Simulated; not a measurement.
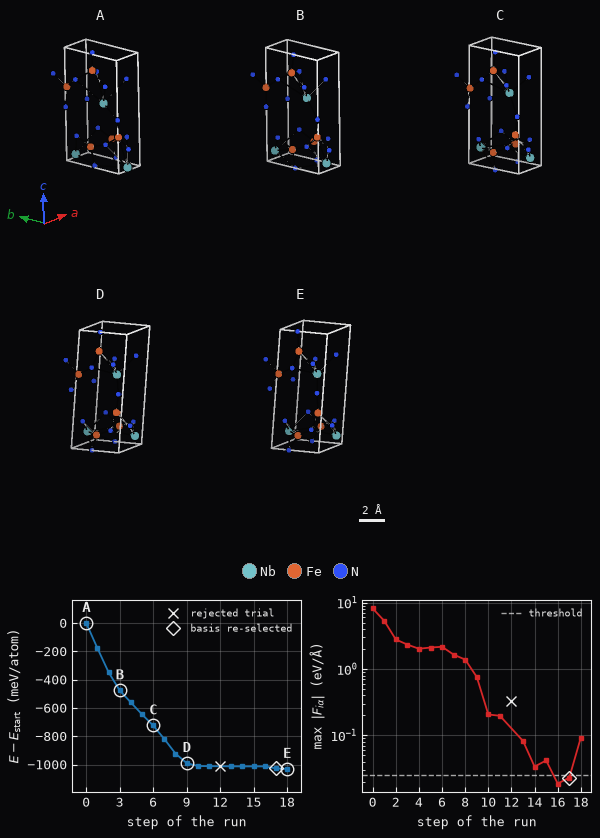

Frames of a relaxation of crystalline NbFe2N3 (a generated structure, set up in P1) (coarse preliminary run), marked on the history of the run. A ball-and-stick model of the cell of the calculation, seen from a free direction.

The calculation used an electronic-structure code, DFT PBE, scalar-relativistic, plane waves, PAW.

Input file:
```yaml
crystal:
  lattice:
    - [0.0288955993, 0.0215543933, -2.6341665862]
    - [3.0071641994, -4.9807516059, 0.0093343418]
    - [-8.8231881932, -4.8662605043, 0.1371991583]
  atoms:
    - { symbol: Nb, position: [0.5151288244, 0.4783643944, 0.5288567714] }
    - { symbol: Nb, position: [0.3883617465, 0.9855010943, 0.0318612238] }
    - { symbol: Fe, position: [0.0688886557, 0.5002940812, 0.8489301589] }
    - { symbol: Fe, position: [0.0562584658, 1.011447397, 0.3179546094] }
    - { symbol: Fe, position: [0.0343937115, -0.0167873428, 0.6506203011] }
    - { symbol: Fe, position: [-0.0137050558, 0.5267501964, 0.1778647168] }
    - { symbol: "N", position: [0.0100133468, 0.233748059, 0.7403084766] }
    - { symbol: "N", position: [-0.0599659593, 0.774836693, 0.24777785] }
    - { symbol: "N", position: [0.0550744963, 0.4840672541, 0.0111602819] }
    - { symbol: "N", position: [-0.0334166059, -0.0137024281, 0.4763850417] }
    - { symbol: "N", position: [-0.025203614, 0.791052602, 0.7415310546] }
    - { symbol: "N", position: [0.0041719879, 0.2444279996, 0.2267495138] }
basis:
  ecutwfc: 420
kpoints:
  mp_grid: { grid: [8, 4, 2] }
hamiltonian:
  xc: pbe
scf:
  occupations: { method: gaussian, width: 0.2 }
  lower_state_search: "off"
output:
  forces: true
  stress: true
  eigenvalues: true
relax:
  adjacent_minimum: "off"
  f_tol: 0.025
  max_steps: 60
  cell: { stress_tol: 0.25 }
```

Run as
```bash
dft run input.yaml --threads 1 --pin off --max-ram 2560MiB --backend cpu --events-out ev --progress --plain --runs-dir out
```

Question: Describe the path.

Answer: The run was cut off at its time limit before the relaxation converged, so the last structure is only a point on the way. The energy falls by 1031 meV per atom in 16 accepted moves (18 points after the start). The largest force component goes from 8.2 to 0.093 eV/Å. The pressure goes from 3.77 to 0.31 GPa. The line search rejected the trial step at point 12 of the run. At 1 point the geometry stayed and the basis and grid were re-selected for the new cell (energy shift of 14.0 meV per atom at most each time). The largest move relative to the cell is that of Nb2, 1.17 Å along [1 −1 1]. By element the largest moves are Nb 1.17 Å, N 0.84 Å, Fe 0.55 Å. Cell: a 2.634 → 2.869 Å (+8.9 %), b 5.818 → 5.370 Å (−7.7 %), c 10.077 → 10.870 Å (+7.9 %), α 92.2° → 105.5°, β 91.6° → 90.2°, γ 90.2° → 89.9°. Volume +4.6 %. Among the contacts that change: Nb2–N9 3.046 → 4.688 Å, Nb2–N9 (another image) 3.412 → 2.151 Å, Nb1–N10 3.222 → 2.140 Å, Nb1–N11 3.131 → 2.149 Å. New bonds form, among them: Nb2–N9 (3.41 → 2.15 Å). Bond angles that change, for instance: N9–Fe6–N12 100.0° → 153.5°, N8–Fe6–N9 123.0° → 89.7°, N7–Fe5–N10 119.2° → 89.7°. The space group stays P1 (No. 1). From step 0 to 3: Nb1 moves most (0.59 Å), volume +0.3 %, energy −476 meV per atom. From step 3 to 6: Nb2 moves most (0.51 Å), volume +7.0 %, energy −248 meV per atom. From step 6 to 9: N11 moves most (0.43 Å), volume −3.6 %, energy −266 meV per atom. From step 9 to 18: N9 moves most (0.27 Å), volume +1.2 %, energy −41.6 meV per atom.

Limits of the set-up: an element that often carries a moment was run without spin polarisation.

The PBE cell relaxation behind this (12 atoms in its input) was stopped at its time limit after 9.7 min of wall time on one thread of Intel Xeon 6975P-C (Granite Rapids), with a peak memory of 0.73 GiB. The host was shared, and the program was a development build.
